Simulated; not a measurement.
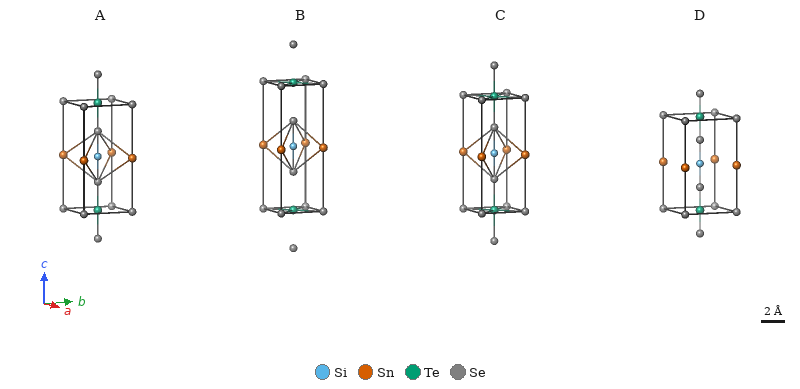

4 geometries from one relaxation of crystalline SiSnTeSe3 (a generated structure, set up in P4/mmm) (coarse preliminary run), in shuffled order. A ball-and-stick model of the cell of the calculation, seen slightly off an axis.

Level of theory: DFT PBE, scalar-relativistic, plane waves, PAW. (plane-wave cutoff 420 eV; k-point mesh 4 × 4 × 2; occupations gaussian; smearing width 0.1 eV; no spin polarisation; cell and atoms relaxed; force threshold 0.04 eV/Å; at most 70 steps)

Order the frames from highest to lowest energy.

Answer. D, A, C, B. They are steps 0, 3, 5, 15, at +9.452 eV per cell of the calculation, +1.838 eV per cell of the calculation, +0.249 eV per cell of the calculation relative to the last. After 13 accepted moves (15 points after the start) the energy has fallen by 9.452 eV per cell of the calculation. Largest force component: 11 eV/Å at the start, 0.033 eV/Å at the end. The pressure goes from 18.66 to 0.06 GPa. At 2 points the geometry stayed and the basis and grid were re-selected for the new cell (energy shift of 36.0 meV per cell of the calculation at most each time). The largest moves relative to the cell, 0.59 Å, are those of Se atoms. Te and Sn and Si stay in place. The drawn cell changes as follows: a = b 4.896 → 4.011 Å (−18.1 %), c 8.256 → 11.242 Å (+36.2 %); the volume changes by −8.6 %. Some distances before and after: Se–Te 2.041 → 3.373 Å, Se–Te 3.462 → 2.836 Å, Se–Sn 4.042 → 3.619 Å, Se–Si 2.087 → 2.248 Å. New bonds form, among them: Se–Te (3.46 → 2.84 Å). Bonds break, among them: Se–Te (2.04 → 3.37 Å). The space group stays P4/mmm (No. 123). The run took 2.5 min on 1 thread of Arm Neoverse V1, with other jobs on the host, peak memory 0.52 GiB.

Limits of the set-up: the k-point mesh is coarse for a cell with partly filled bands; layers or molecules are held without a dispersion correction, so their spacing is unreliable.
